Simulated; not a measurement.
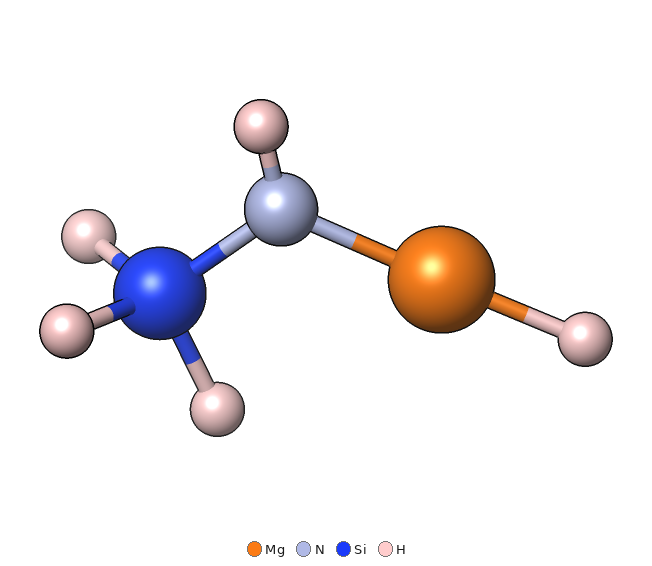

Rendered structure (ball-and-stick style). Every bond is drawn as one stick, whatever its order.

Computed geometry: PBE0-D4/def2-TZVP optimisation. No frequency run is at hand to confirm it as a minimum.

**What is the molecular formula?**

H5MgNSi, 8 atoms: 5 hydrogen, 1 magnesium, 1 nitrogen and 1 silicon.

**Count the bonded pairs by element.**

3 Si–H, 1 Mg–N, 1 N–Si, 1 Mg–H, 1 N–H. Sticks follow a distance rule.

**How many sets of symmetry-equivalent atoms are there?**

7: 1 Mg, 1 N, 1 Si, 1 H, 1 H, 2 H, 1 H.

**Give the symmetry (Schoenflies symbol).**

Cs.

The PBE0-D4/def2-TZVP run behind this (8 atoms in its input) took 20 s (wall time) on 2 threads of Arm Neoverse V1. The host was shared with other jobs. The program was a development build.
